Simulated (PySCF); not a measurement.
H8N2Si2 (SMILES NN([SiH3])[SiH3])

Input file:

```
{"job": {"kind": "nmr", "xc": "PBE0", "basis": "pcSseg-2"}, "charge": 0, "multiplicity": 1}
Si    -0.814848     1.390040     0.042547
N     -0.074364    -0.189646    -0.015035
Si     1.605353    -0.668977    -0.077723
N     -0.914876    -1.336062     0.018508
H      0.254662     2.427660    -0.005845
H     -1.758407     1.566831    -1.108739
H     -1.627161     1.543448     1.293281
H      1.894761    -1.477810    -1.300620
H      2.419222     0.585214    -0.107072
H      1.986404    -1.478399     1.119834
H     -1.477500    -1.340948     0.870271
H     -1.552878    -1.332486    -0.778420
```

Run with:

```sh
OMP_NUM_THREADS=1 python cluster_run.py task.json out
```

Geometry: PBE0-D3(BJ)/def2-SVP.

Theory: PBE0/pcSseg-2, SCF density, gas phase, non-relativistic (PySCF 2.14.0).

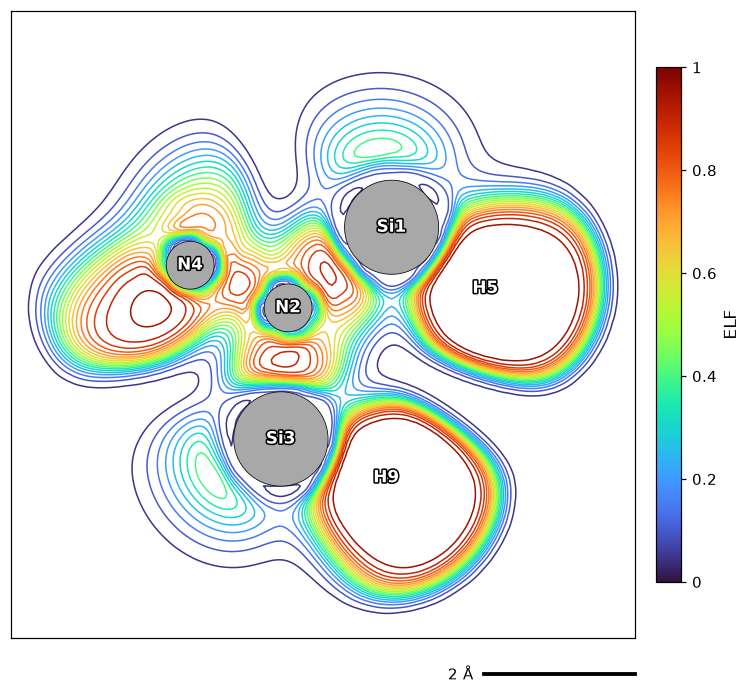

Figure 1. ELF on the plane of atoms N2, Si1 and H5. Grey discs cover the atomic cores.

### Describe what can be read from this map.

The section cuts through Si, N and H sites.
N–N (1.42 Å): the ELF peaks at about 0.90 between the atoms; a covalent bond.
Si–N (1.75 Å): the ELF peaks at about 0.90 between the atoms: a shared but strongly polarised pair.
Si–H (1.49 Å): the ELF climbs to about 1 towards the hydrogen, as it does in any bond to H.
The ELF also peaks beside N4, away from the bonds: lone-pair regions.

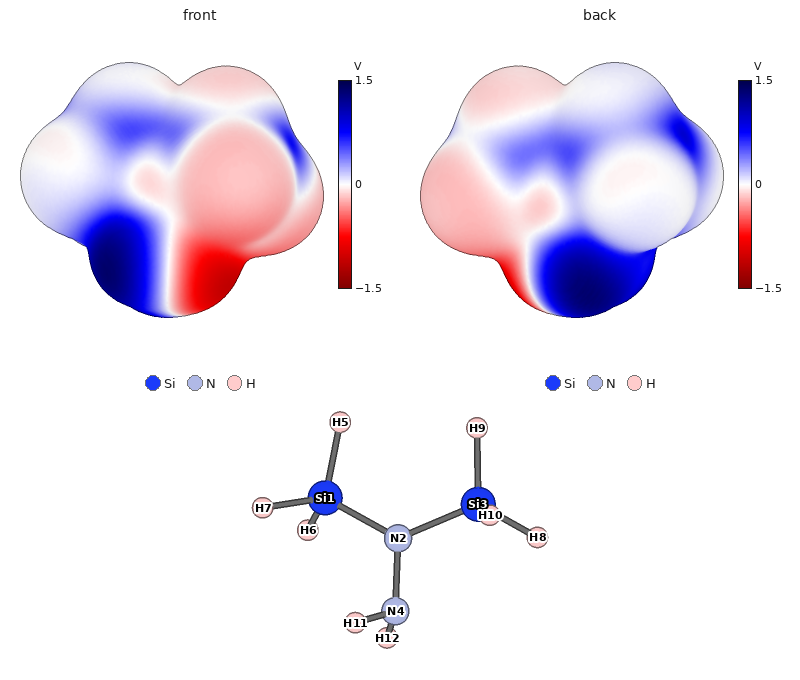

Figure 2. The electrostatic potential painted on the density surface at 0.001 e/bohr³, seen from the front and from behind; the colour scale runs from red (negative) to blue (positive). The bare structure is drawn below in the same view.

### Describe the electrostatic potential map.

The most negative region (about −1.0 V) lies over N4, the most positive (about +1.3 V) over H11 and H12. N4 is a likely acceptor of a hydrogen bond.

### What dipole moment does the calculation give?

Its dipole moment is 1.33 D.

Time and hardware: the PBE0/pcSseg-2 NMR shielding run behind this (12 atoms in its input) took 25 s on one thread of Intel Xeon 6975P-C, with a peak memory of 1 GiB. The host was shared with other jobs.
